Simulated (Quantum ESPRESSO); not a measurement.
# Zr₂CO₂ and Hf₂CO₂ side by side

Zr₂CO₂ and Hf₂CO₂ in single layers of one structure, both calculated in Quantum ESPRESSO with the PBE functional and spin–orbit coupling. They differ in one element alone, Zr and Hf, which stand in one column of the periodic table. Each panel has its zero at its own valence-band top.

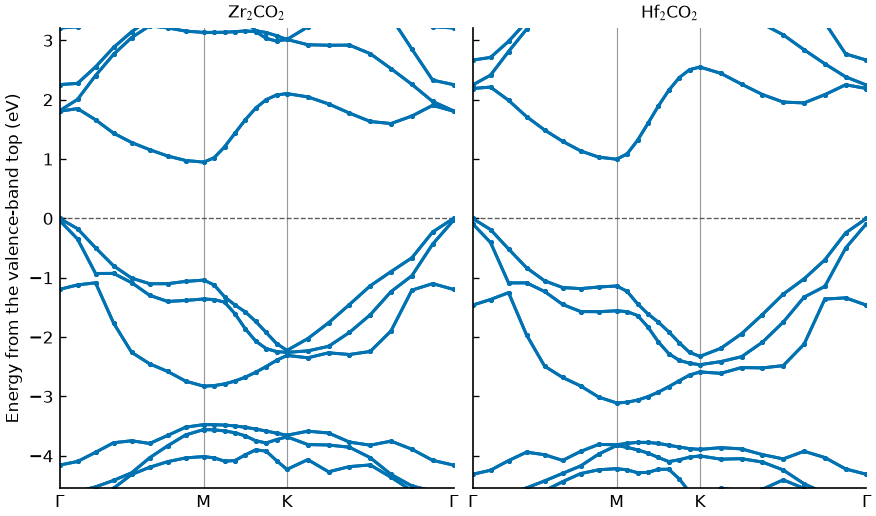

| compound | a (Å) | gap on the path (eV) | kind | valence top | conduction bottom |
| --- | --- | --- | --- | --- | --- |
| Zr₂CO₂ | 3.31 | 0.95 | indirect | Γ | M |
| Hf₂CO₂ | 3.27 | 1.00 | indirect | Γ | M |

From Zr₂CO₂ to Hf₂CO₂ the gap rises, from 0.95 to 1.00 eV. Both gaps are indirect on this path. Spin–orbit coupling is included.

Measured cost of this study's runs, whether or not they are used above (Quantum ESPRESSO's pw.x, PBE, spin-orbit, 5 atoms, cutoff 74 Ry), on shared hosts:

| run | formula | k-mesh | hardware | wall time |
| --- | --- | --- | --- | --- |
| SCF | Zr2CO2 | 12×12×1 | 4 MPI ranks of Intel Xeon Platinum 8259CL at 2.50GHz (Skylake/Cascade Lake) | 3.4 min |
| bands at fixed density | Zr2CO2 | – | 4 MPI ranks of Intel Xeon Platinum 8259CL at 2.50GHz (Skylake/Cascade Lake) | 55 s |
| SCF | Hf2CO2 | 12×12×1 | 8 MPI ranks of Arm Neoverse V2 | 2.8 min |
| bands at fixed density | Hf2CO2 | – | 8 MPI ranks of Arm Neoverse V2 | 55 s |

Each time is that of one step. Some steps read the files of earlier runs, which need not all be listed here.

[This study's Quantum ESPRESSO runs used version 7.5.]
